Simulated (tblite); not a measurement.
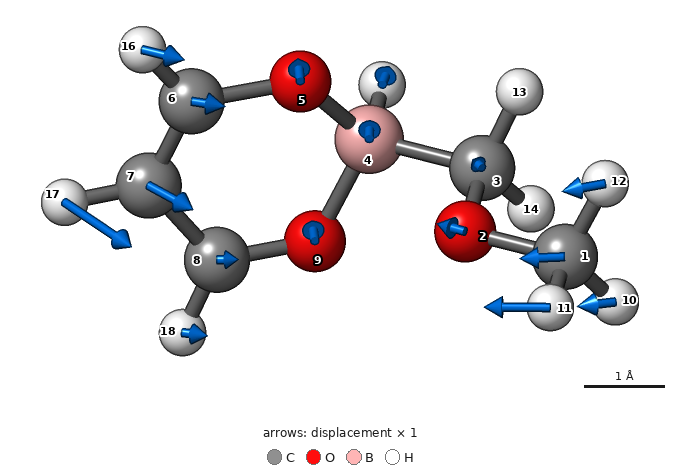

A relaxation of C5H9BO3. The starting structure is drawn; blue arrows show the displacements, at their true length. The two geometries are superimposed by the best rigid fit.

The picture is a ball-and-stick view, seen at a tilt.

Method: GFN2-xTB geometry optimisation, gas phase in tblite. 

**Which element moves most?**

Hydrogen: up to 1.35 Å, against 0.78 Å for carbon.

**What happened in the run?**

After 75 geometry steps the energy has fallen by 0.815 eV. The largest move after the best rigid fit is that of an H atom, 1.35 Å. Largest moves by element: H 1.35 Å, C 0.78 Å, O 0.51 Å, B 0.46 Å. Some distances before and after: C–O 1.397 → 1.262 Å, C–C 1.476 → 1.389 Å, C–C 1.327 → 1.389 Å, B–O 1.500 → 1.537 Å. Among the angles between lasting bonds that change: C–B–H 109.8° → 115.7°, O–C–H 120.0° → 115.3°, O–C–C 120.3° → 124.9°. Groups turn about B–O by about 45°, B–O by about 40°, C–O by about 20°. Cost: 1.1 s on 1 thread of Intel(R) Xeon(R) Processor @ 2.50GHz (shared host).
